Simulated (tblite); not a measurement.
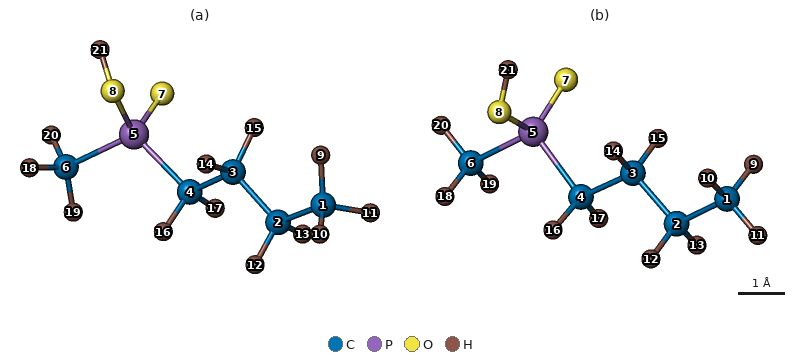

The structure of C5H13O2P before (left) and after (right) a relaxation, at one scale.

A ball-and-stick model, seen at a tilt.

The calculation used tblite 0.8.0, GFN2-xTB geometry optimisation, gas phase. 

Summarise the run.

Over 145 geometry steps the energy falls by 93.1 kJ/mol. The largest move after the best rigid fit is that of H10, 1.26 Å. By element the largest moves are H 1.26 Å, O 0.61 Å, C 0.25 Å, P 0.07 Å. Near-neighbour distances that change, for instance: P5–O8 1.688 → 1.618 Å, P5–O7 1.524 → 1.468 Å, C1–H11 1.125 → 1.087 Å, C4–P5 1.802 → 1.837 Å. Bond angles that change, for instance: C6–P5–O7 105.5° → 115.7°, C4–P5–O8 113.3° → 103.5°, C4–P5–O7 107.7° → 115.7°. Among other motions, groups turn about C1–C2 by about 55°, P5–O8 by about 35°, P5–C6 by about 30°.
